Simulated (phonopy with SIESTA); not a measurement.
# How the atoms of WS₂ vibrate

A single layer of WS₂ with a hexagonal cell, 3.2 Å from its lowest to its highest nuclei. The arrows show how the atoms move in three of the vibrations at the zone centre; half a period later all arrows turn round. Modes computed with LDA in SIESTA and phonopy from the forces in 1 × 1 × 1 supercells with displaced atoms (9 × 9 × 1 k-points for the unit cell).

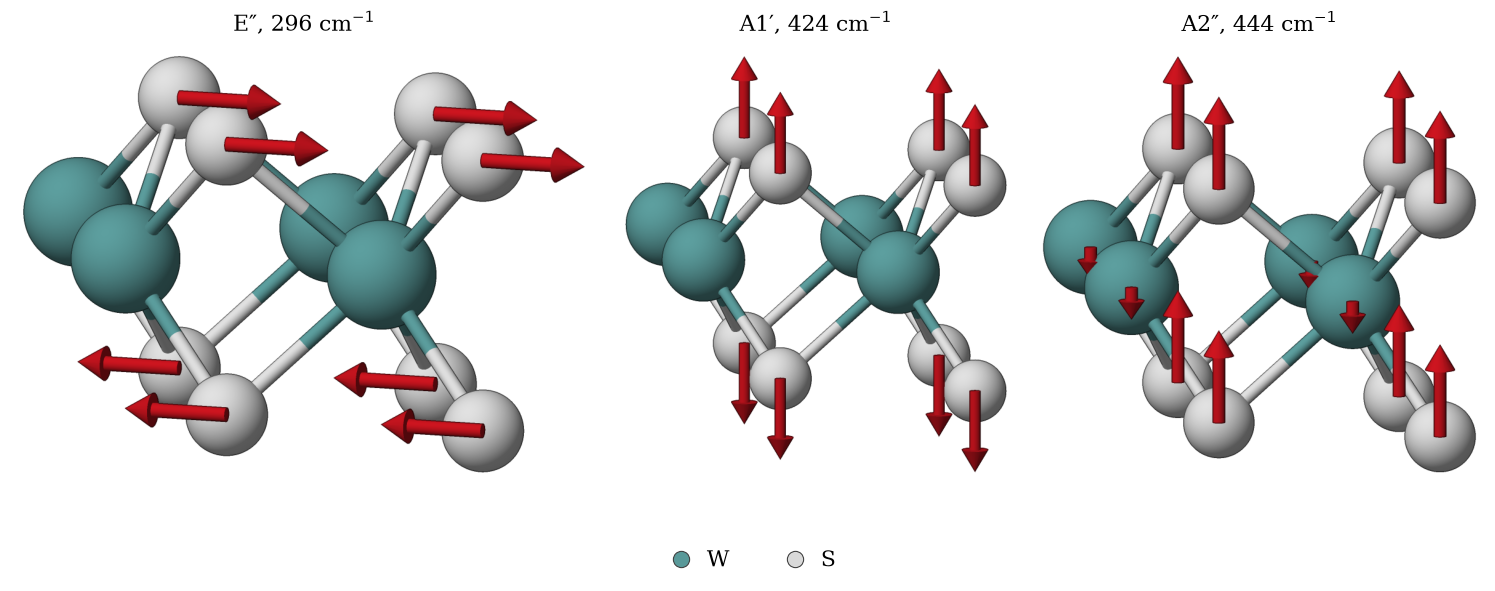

- The E″ mode at 296 cm⁻¹ is twofold, so the motion can also point elsewhere; in it only S atoms move.
- The A1′ mode at 424 cm⁻¹: only S atoms move.
- The A2″ mode at 444 cm⁻¹: S has 74 % of the kinetic energy.
